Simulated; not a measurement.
# S on the W(110) surface

S atoms on one face of a W(110) slab of four planes, one for every four atoms of the outermost plane. The atoms were relaxed with PBE. Deeper planes are drawn paler.

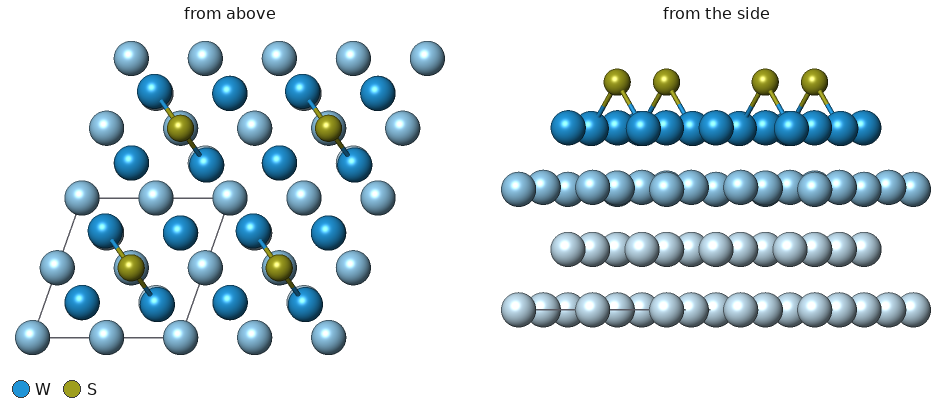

Each S sits on a bridge between two atoms, 1.70 Å above the outermost plane of W, with S–W distances of 2.39 Å. Whether another site would be lower in energy isn't told by this run.

The run (relaxation of atoms and DOS, PBE, W16S, 17 atoms, k-mesh 6×6×1, cutoff 420 eV) took 95 s on 4 threads of AMD EPYC 9R45 (Zen 5), shared host.
